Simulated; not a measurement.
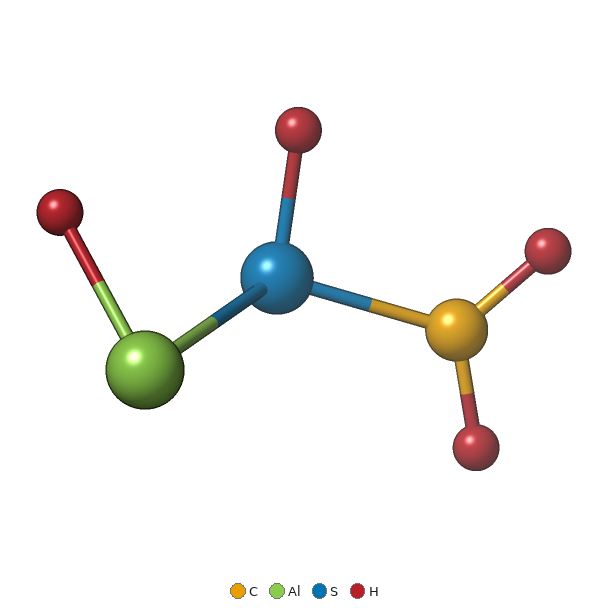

Charge 0, doublet. The computed structure is the end point of a PBE0-D4/def2-TZVP optimisation. No frequency run is at hand to confirm it as a minimum. Method: UKS PBE0-D4/def2-TZVPP.

Question: What is the HOMO energy (Kohn–Sham orbital)?

Answer: −5.33 eV.

Question: Estimate the ⟨S²⟩ of the determinant.

Answer: 0.757.

Question: Give the dispersion correction at this level.

Answer: −11.7 kJ/mol.

The PBE0-D4/def2-TZVPP run behind this (7 atoms in its input) needed 6 s on 2 threads of Intel Xeon Platinum 8488C. The host was shared, and the program was a development build.
